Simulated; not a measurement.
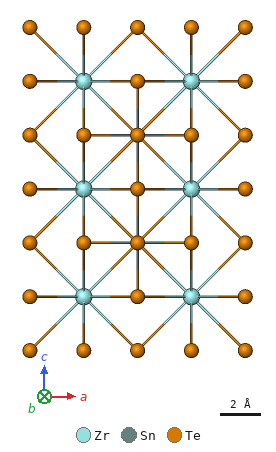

This is the input geometry for a relaxation of a crystal of ZrSnTe₃ (built on the KZnF3-221 type type). A ball-and-stick model of the cell of the calculation, repeated 1 × 1 × 2 with one cell outlined, seen along the b axis.

The calculation used DFT, r2SCAN+rVV10, plane waves, PAW.

Input
```yaml
crystal:
  lattice:
    - [5.4700293932, 0.0, 0.0]
    - [0.0, 5.4700293932, 0.0]
    - [0.0, 0.0, 5.4700293932]
  atoms:
    - { symbol: Zr, position: [0.0, 0.0, 0.0] }
    - { symbol: Sn, position: [0.5, 0.5, 0.5] }
    - { symbol: Te, position: [0.0, 0.5, 0.5] }
    - { symbol: Te, position: [0.5, 0.0, 0.5] }
    - { symbol: Te, position: [0.5, 0.5, 0.0] }
kpoints:
  mp_grid: { grid: [4, 4, 4] }
hamiltonian:
  xc: r2scan
  dispersion: rvv10
scf:
  occupations: { method: fermi_dirac, width: 0.03 }
relax:
  f_tol: 0.01
  cell: {}
  max_steps: 120
```

Launched with:
```bash
dft run input.yaml --threads 2 --pin off --max-ram 2211MiB --backend cpu --events-out ev --progress --plain --runs-dir out
```

### What does the optimiser find from here?

After 2 accepted moves (3 points after the start) the energy has fallen by 2.4 meV per atom. All forces vanish by symmetry, so only the cell relaxes. The pressure goes from 1.10 to −0.01 GPa. At 1 point the geometry stayed and the basis and grid were re-selected for the new cell (energy shift of 0.1 meV per atom at most each time). The atoms keep their places relative to the cell (all moves are under 0.005 Å). The drawn cell changes as follows: a = b = c 5.470 → 5.509 Å (+0.7 %); the volume changes by +2.2 %. Near-neighbour distances that change, for instance: Zr1–Te3 3.868 → 3.896 Å, Sn2–Te3 2.735 → 2.755 Å. The space group stays Pm-3m (No. 221). The run took 40 s on 2 threads of Arm Neoverse V1, with other jobs on the host, peak memory 0.93 GiB.

The structure at the end:

```xyz
5
Lattice="5.5093 0.0000 0.0000 0.0000 5.5093 0.0000 0.0000 0.0000 5.5093" Properties=species:S:1:pos:R:3 pbc="T T T"
Zr    0.0000    0.0000    0.0000
Sn    2.7547    2.7547    2.7547
Te    0.0000    2.7547    2.7547
Te    2.7547    0.0000    2.7547
Te    2.7547    2.7547    0.0000
```
